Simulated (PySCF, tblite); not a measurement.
**C3H5Al2BrF2: geometry, infrared bands and NMR shifts**

What infrared bands and NMR shifts should C3H5Al2BrF2 (`CC#[C][Al@H-]1[F+][Al@@H-]([Br])[F+]1`) show?

Computed with tblite 0.8.0 and PySCF 2.14.0, with density-fitted response routines of our own, on a single molecule in the gas phase. Atoms are numbered from 0 throughout.

### Step 1. Starting geometry

13 atoms, charge 0, multiplicity 1; geometry from: force field or distance geometry start.

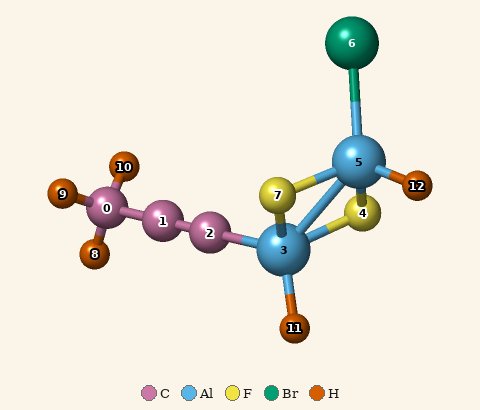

The starting geometry (carbon pink, aluminium blue, fluorine yellow, bromine teal, hydrogen orange), atoms numbered; sticks join atoms by distance.

### Step 2. Optimising the geometry with GFN2-xTB

Job settings and geometry (Å):

```
{"job": {"kind": "relax", "xc": "GFN2-xTB", "basis": "xTB"}, "charge": 0, "multiplicity": 1}
C     -3.209400     0.357400    -1.091900
C     -1.917800     0.123400    -0.469900
C     -0.826000    -0.079900     0.068200
Al     0.893200    -0.367900     0.897700
F      1.948500    -1.497300    -0.042900
Al     3.088700    -0.096100    -0.231800
Br     3.441000     0.603400    -2.479200
F      1.975100     1.035000     0.623400
H     -4.029100    -0.213300    -0.557800
H     -3.425600     1.438600    -1.033100
H     -3.128300    -0.014500    -2.141500
H      0.774200    -0.900900     2.401000
H      4.411200    -0.387500     0.619100
```

The run is started by

```sh
> OMP_NUM_THREADS=1 python probes_run.py task.json out
```

One launch serves the whole session: the jobs run in the order shown.

Output:

```text
step      E/eV     max force
  0    -676.44174    3.464
  1    -676.76056    3.924
  2    -676.96589    3.098
  3    -677.08850    0.879
  4    -677.12787    0.755
  5    -677.21209    1.322
  6    -677.23258    0.646
  7    -677.24680    0.237
  8    -677.25309    0.414
  9    -677.26222    0.406
 10    -677.26671    0.192
 11    -677.27009    0.151
 12    -677.27263    0.230
 13    -677.27553    0.242
 14    -677.27871    0.175
 15    -677.28145    0.130
 16    -677.28293    0.090
 17    -677.28364    0.078
 18    -677.28422    0.070
 19    -677.28494    0.091
 20    -677.28566    0.070
 21    -677.28615    0.053
 22    -677.28646    0.048
 23    -677.28682    0.080
 24    -677.28741    0.118
 25    -677.28833    0.134
 26    -677.28948    0.121
 27    -677.29058    0.098
 28    -677.29150    0.083
 29    -677.29234    0.085
 30    -677.29325    0.107
 31    -677.29422    0.125
 32    -677.29514    0.107
 33    -677.29597    0.073
 34    -677.29674    0.076
 35    -677.29742    0.068
 36    -677.29789    0.054
 37    -677.29817    0.039
 38    -677.29836    0.036
 39    -677.29855    0.043
 40    -677.29871    0.039
 41    -677.29881    0.026
 42    -677.29890    0.028
 43    -677.29901    0.031
 44    -677.29917    0.037
 45    -677.29932    0.033
 46    -677.29939    0.017
 47    -677.29942    0.015
 48    -677.29944    0.013
 49    -677.29947    0.014
 50    -677.29948    0.010
 51    -677.29949    0.012
 52    -677.29950    0.011
 53    -677.29951    0.008
```

Hardware: 1 thread of Arm Neoverse N1, shared host.

Relaxation path: (not every step is listed)

```
step  energy from step 0 (eV)  largest force (eV/Å)
   0                   0.0000                3.4645
   1                  -0.3188                3.9240
   2                  -0.5241                3.0978
   3                  -0.6468                0.8791
   4                  -0.6861                0.7546
   5                  -0.7704                1.3220
   6                  -0.7908                0.6461
   7                  -0.8051                0.2366
   8                  -0.8114                0.4138
  12                  -0.8309                0.2301
  16                  -0.8412                0.0904
  20                  -0.8439                0.0696
  24                  -0.8457                0.1182
  28                  -0.8498                0.0831
  32                  -0.8534                0.1069
  36                  -0.8562                0.0541
  40                  -0.8570                0.0395
  44                  -0.8574                0.0374
  48                  -0.8577                0.0134
  49                  -0.8577                0.0136
  50                  -0.8577                0.0102
  51                  -0.8578                0.0122
  52                  -0.8578                0.0112
  53                  -0.8578                0.0082
```

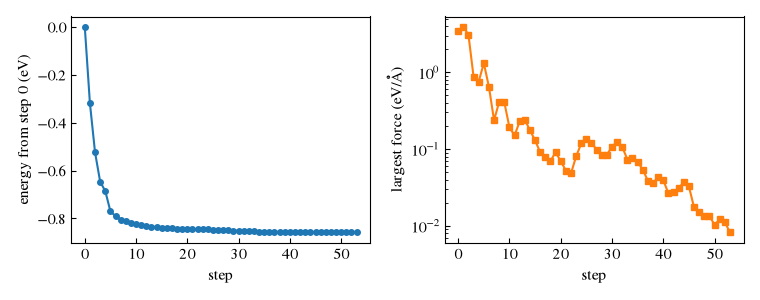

Energy and force, step by step.

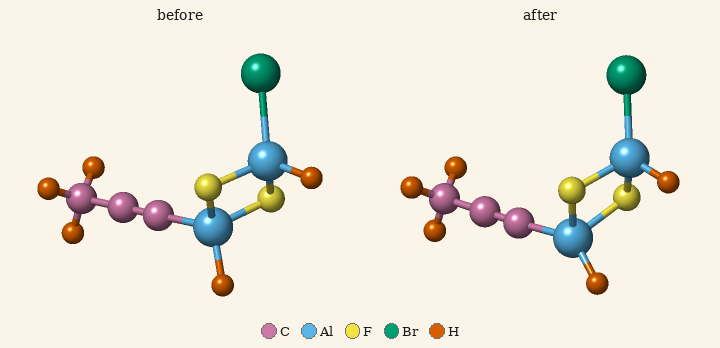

Before and after, at one scale.

Distances of close pairs at the start and the end, largest changes first:

```
   bond  before (Å)  after (Å)  change (Å)
Al3–Al5       2.484      2.800      +0.317
Al5–Br6       2.380      2.234      -0.145
Al5–H12       1.599      1.512      -0.087
Al3–H11       1.599      1.522      -0.077
 Al3–F7       1.793      1.859      +0.067
 Al3–F4       1.809      1.859      +0.050
  C0–H8       1.133      1.090      -0.043
 C0–H10       1.116      1.090      -0.027
```

The next job starts from the end point, and lists it.

### Step 3. Infrared spectrum with GFN2-xTB

Job settings and geometry (Å):

```
{"job": {"kind": "ir", "xc": "GFN2-xTB", "basis": "xTB"}, "charge": 0, "multiplicity": 1}
C     -3.189565     0.359580    -1.129594
C     -1.960395     0.101162    -0.415973
C     -0.930604    -0.120484     0.192101
Al     0.738642    -0.445639     1.087461
F      1.853905    -1.336426    -0.104166
Al     3.107041    -0.056901    -0.355429
Br     3.543325     0.584520    -2.450919
F      1.912222     0.910206     0.595823
H     -4.014048    -0.175295    -0.657924
H     -3.407995     1.427330    -1.120755
H     -3.095723     0.027181    -2.163239
H      1.229224    -0.884805     2.459711
H      4.209584    -0.389944     0.624203
```

Output:

```text
mode    cm-1     km/mol
  1     -19.3      0.01
  2       8.6      0.90
  3      55.6      2.34
  4      66.7      0.82
  5      90.6      2.12
  6     126.5      8.95
  7     167.2      7.88
  8     175.7     12.34
  9     242.8      3.07
 10     287.3     34.47
 11     325.6      0.03
 12     331.2      4.24
 13     388.4     24.94
 14     404.8    249.01
 15     435.1     72.24
 16     495.7     42.17
 17     506.1      0.29
 18     546.0     53.59
 19     580.1    742.32
 20     588.9    357.69
 21     669.6    146.86
 22    1009.6      7.77
 23    1010.3      7.55
 24    1067.2      2.24
 25    1379.8      5.65
 26    1442.4      7.83
 27    1443.1      8.22
 28    1900.7    203.88
 29    1956.5    222.05
 30    2241.0    267.93
 31    3003.0     17.15
 32    3005.4     14.03
 33    3011.2     13.86
```

The strongest bands and the atoms that carry them (share of the mass-weighted mode):

```
cm⁻¹  km/mol                                 atoms
 405   249.0  F7 25 %, F4 24 %, Al5 18 %, Al3 16 %
 435    72.2  F7 26 %, F4 26 %, Al3 20 %, Al5 14 %
 580   742.3          H11 54 %, H12 26 %, Al3 13 %
 589   357.7                    H12 39 %, H11 36 %
 670   146.9          H12 51 %, H11 20 %, Al5 18 %
1901   203.9                              H11 95 %
1956   222.1                              H12 95 %
2241   267.9                      C1 55 %, C2 44 %
```

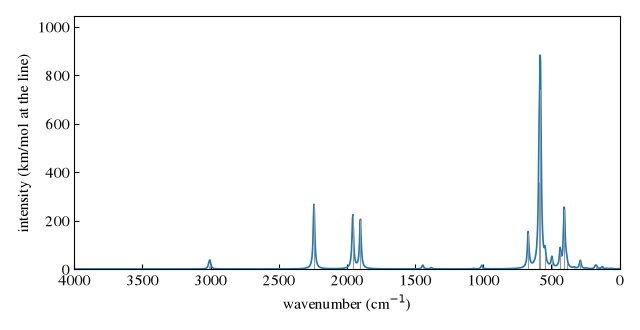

The infrared spectrum from these modes, unscaled. Lines are broadened to a width of 14 cm⁻¹ (Lorentzian).

### Step 4. Nuclear shieldings: PBE0/pcSseg-1

Settings changed since step 3:

```diff
@@ -1,2 +1,2 @@
-{"job": {"kind": "ir", "xc": "GFN2-xTB", "basis": "xTB"}, "charge": 0, "multiplicity": 1}
+{"job": {"kind": "nmr", "xc": "PBE0", "basis": "pcSseg-1"}, "charge": 0, "multiplicity": 1}
 C     -3.189565     0.359580    -1.129594
```

Method: GIAO PBE0/pcSseg-1 NMR shielding, non-relativistic, gas phase.

Output:

```text
coarse grid: 58536 points
cycle   1  E = -3374.9594162224  dE = -5.702e-01  |g| = 9.926e-01  |ddm| = 3.770e+00
cycle   2  E = -3374.9083017621  dE =  5.111e-02  |g| = 1.015e+00  |ddm| = 1.283e+00
cycle   3  E = -3375.0584951882  dE = -1.502e-01  |g| = 2.418e-01  |ddm| = 7.562e-01
cycle   4  E = -3375.0654917082  dE = -6.997e-03  |g| = 1.243e-01  |ddm| = 2.161e-01
cycle   5  E = -3375.0692696654  dE = -3.778e-03  |g| = 2.972e-02  |ddm| = 9.702e-02
cycle   6  E = -3375.0694424225  dE = -1.728e-04  |g| = 4.822e-03  |ddm| = 2.556e-02
cycle   7  E = -3375.0694483757  dE = -5.953e-06  |g| = 1.023e-03  |ddm| = 6.291e-03
final grid: 120552 points
cycle   8  E = -3375.0693768466  dE = -1.238e-07  |g| = 1.074e-03  |ddm| = 3.173e-03
cycle   9  E = -3375.0693767829  dE =  6.373e-08  |g| = 1.181e-03  |ddm| = 2.491e-03
cycle  10  E = -3375.0693771067  dE = -3.238e-07  |g| = 8.793e-05  |ddm| = 1.332e-03
cycle  11  E = -3375.0693771078  dE = -1.154e-09  |g| = 2.609e-05  |ddm| = 6.144e-05
cycle  12  E = -3375.0693771079  dE = -1.223e-10  |g| = 1.261e-05  |ddm| = 2.540e-05
converged SCF energy = -3375.0693771079

GIAO shielding tensors (ppm)
atom      isotropic    diamagn.    paramagn.     s11        s22        s33       span
  0 C      180.788     251.228     -70.440    171.571    171.841    198.952     27.381
  1 C       71.981     273.085    -201.104    -35.185    -34.066    285.194    320.380
  2 C       98.891     250.909    -152.018     14.220     15.303    267.150    252.930
  3 Al     451.203     795.862    -344.658    376.769    388.408    588.434    211.665
  4 F      335.622     473.863    -138.242    284.808    344.663    377.395     92.587
  5 Al     441.129     793.419    -352.290    387.311    388.523    547.554    160.244
  6 Br    2713.573    3125.243    -411.670   2489.126   2618.796   3032.797    543.671
  7 F      335.557     473.885    -138.328    284.750    344.643    377.277     92.527
  8 H       29.589      26.219       3.371     24.487     27.682     36.600     12.113
  9 H       29.589      27.991       1.597     24.623     27.873     36.269     11.646
 10 H       29.577      28.711       0.866     24.419     28.263     36.049     11.630
 11 H       27.682      29.648      -1.967     23.566     25.256     34.223     10.656
 12 H       27.606      27.894      -0.288     22.754     25.557     34.506     11.752
```

Run time: 79 s. Hardware: 1 thread of Arm Neoverse N1, shared host; peak memory 0.89 GiB.

Shifts follow as δ = σ(reference) − σ, with reference shieldings (ppm) from runs at the same level and on the same kind of geometry: 1H TMS 31.72, 13C TMS 186.9, 19F CFCl3 170.9, 27Al AlH4- 490.0, 79Br HBr 2622. The references are single molecules in the gas phase, so shifts against H2O, NH3, PH3, H3PO4 or CFCl3 are not on the usual liquid scales and can be off by tens of ppm. Shifts against hydride references such as AlH4− lie on their own scale. Atoms listed in one row are averaged.

```
      atoms                                    environment  σ (ppm)  δ (ppm)
         C1                                  alkyne carbon     72.0    114.9
         C2                                  alkyne carbon     98.9     88.0
         C0                      propargylic methyl carbon    180.8      6.1
        H12                                                   27.61     4.11
        H11                                                   27.68     4.04
H8, H9, H10        hydrogen on a propargylic methyl carbon    29.59     2.13
        Al5                                                   441.1     48.8
        Al3                                                   451.2     38.8
     F4, F7  fluorine bonded to 2 Al, in a 4-membered ring    335.6   -164.6
        Br6                           bromine bonded to Al     2714      -92
```

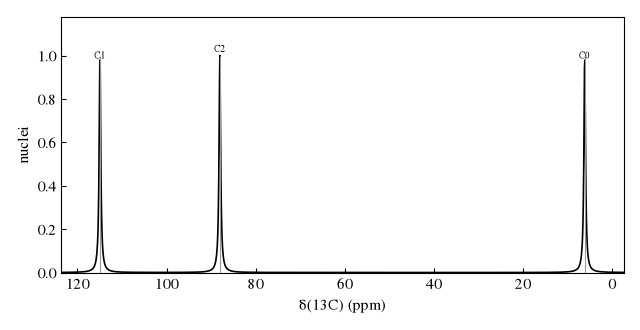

13C lines at the computed shifts, without couplings. Lines are broadened to a width of 0.44 ppm (Lorentzian).

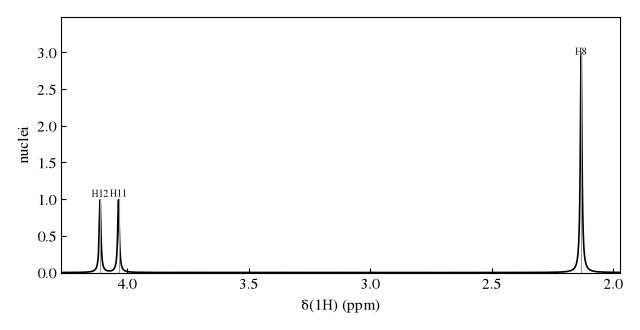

1H lines at the computed shifts, without couplings. Lines are broadened to a width of 0.01 ppm (Lorentzian).

The run also stored atomic charges by several schemes (e):

```
 atoms  Mulliken    IAO  Hirshfeld  ESP fit
    C0     -0.17  -0.44      -0.09    -0.54
    C1      0.00   0.03      -0.02     0.34
    C2     -0.51  -0.44      -0.26    -0.75
   Al3      0.98   1.07       0.54     1.08
F4, F7     -0.52  -0.51      -0.17    -0.29
   Al5      1.09   1.01       0.47     0.61
   Br6     -0.38  -0.28      -0.17    -0.21
```

Hirshfeld charges:

C0 -0.09; C1 -0.02; C2 -0.26; Al3 0.54; F4 -0.17; Al5 0.47; Br6 -0.17; F7 -0.17; H8 0.07; H9 0.07; H10 0.07; H11 -0.15; H12 -0.16

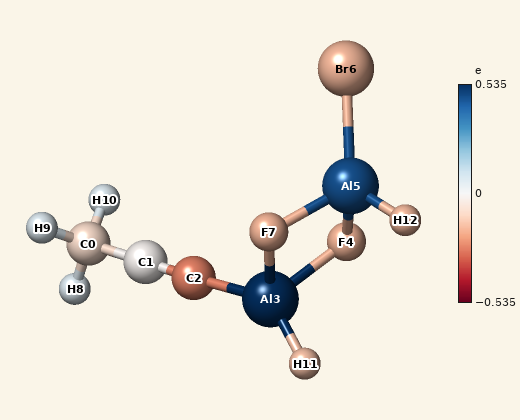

Hirshfeld charges, as colours on the atoms.

Mayer bond orders: C0–C1 1.18, C1–C2 2.33, C2–Al3 1.05, Al3–F4 0.39, F4–Al5 0.44, Al5–Br6 0.99, Al5–F7 0.44, F7–Al3 0.39.

The fields below are evaluated on a grid from the run's orbitals.

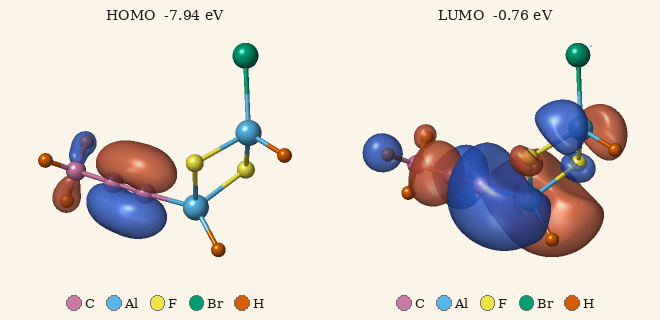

PBE0/pcSseg-1 orbitals near the gap, drawn at the value that encloses 70 % of each; the two colours are the two signs.

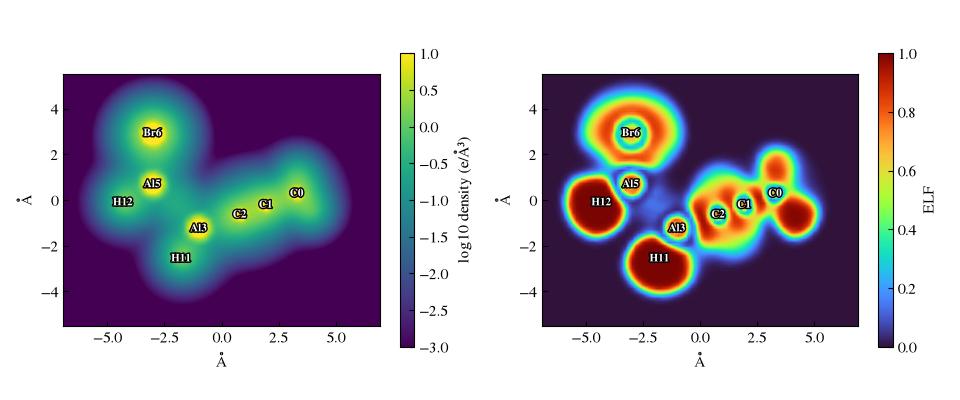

Density (left) and ELF (right) in a plane through or near 8 of the atoms.

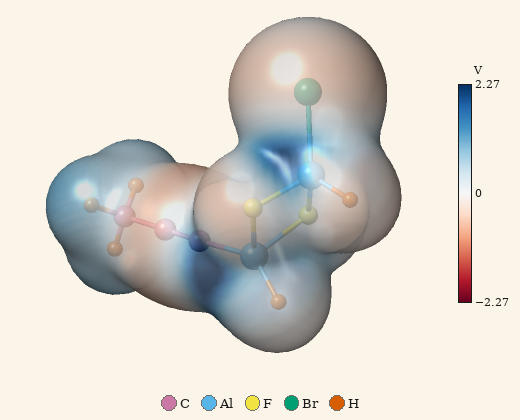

Electrostatic potential on the surface of density 0.002 e/bohr³; red is low, blue high. It runs from -0.66 V near C2 to 2.27 V near Al3.

### Step 5. Results

| quantity | value |
| --- | --- |
| strongest single infrared mode (GFN2-xTB) | 580 cm⁻¹, 742 km/mol |
| zero-point energy (GFN2-xTB) | 41.4 kcal/mol |
| 13C shifts against TMS (PBE0/pcSseg-1) | 114.9, 88.0, 6.1 ppm |
| 1H shifts against TMS (PBE0/pcSseg-1, means over atoms taken as alike) | 4.11, 4.04, 2.13 ppm |
| 27Al shifts against AlH4- (PBE0/pcSseg-1) | 48.8, 38.8 ppm |
| 19F shifts against CFCl3 (PBE0/pcSseg-1, means over atoms taken as alike) | -164.6 ppm |
| 79Br shifts against HBr (PBE0/pcSseg-1) | -92 ppm |
| surface potential, least and greatest | -0.66 V and 2.27 V |

Over 53 steps the energy fell by 0.858 eV; of the close pairs, Al3–Al5 changed most, 2.484 to 2.800 Å. The lowest mode is slightly imaginary (19i cm⁻¹), a soft motion within the noise of the Hessian, so the minimum is not strictly shown. The strongest single mode, at 580 cm⁻¹, moves mainly H11. Unscaled tight-binding wavenumbers are off by several per cent, some by more. Its intensities can rank the bands wrongly. At PBE0/pcSseg-1: The largest span, 544 ppm, is at Br6, where the paramagnetic term is -412 ppm. At PBE0/pcSseg-1, counted by nearest atom on the grid, the HOMO lies on C2 48 %; C1 37 %, the LUMO on Al3 26 %; C1, C2 about 15 % each. Spin-orbit coupling is left out, which matters for shieldings and couplings at and beside the heavy atoms.
